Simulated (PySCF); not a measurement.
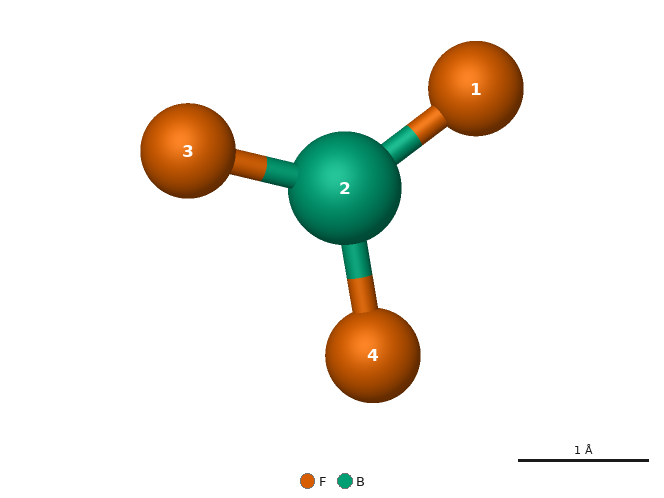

The atoms are numbered. Geometry: a frame of a GFN2-xTB molecular-dynamics simulation, not a minimum.

List the bonds and their lengths.

| bond | length (Å) | order |
| --- | --- | --- |
| F1–B2 | 1.293 | single |
| B2–F3 | 1.309 | single |
| B2–F4 | 1.321 | single |

Timing: the PBE0/pcSseg-1 NMR shielding run behind this (4 atoms in its input) took 4.9 s (wall time) on one thread (processor not recorded).
